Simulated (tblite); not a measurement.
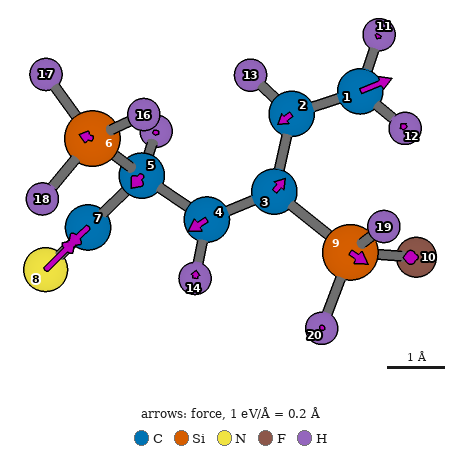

Starting geometry of C6H10FNSi2 with the computed forces as purple arrows. A ball-and-stick model, seen face on.

All numbers below come from tblite, GFN2-xTB geometry optimisation, gas phase. 

Is this structure relaxed? If not, where do the atoms go?

It isn't relaxed: the largest force vector, on the N atom, is 4.27 eV/Å. The final displacements have little in common with the starting forces (cosine between the two patterns 0.13). The energy falls by 14.0 kcal/mol in 109 geometry steps. The largest move after the best rigid fit is that of an H atom, 0.69 Å. By element the largest moves are H 0.69 Å, F 0.21 Å, Si 0.15 Å, C 0.12 Å, N 0.09 Å. Among the contacts that change: F–Si 1.707 → 1.614 Å, C–Si 1.882 → 1.938 Å, C–Si 1.840 → 1.890 Å, C–C 1.473 → 1.430 Å. Bond angles that change, for instance: H–Si–H 106.4° → 114.1°, C–C–C 118.3° → 124.8°, C–Si–H 112.7° → 106.2°. Among other motions, groups turn about C–Si by about 25°. The run took 1.8 s on 1 thread of Arm Neoverse N1 (shared host).
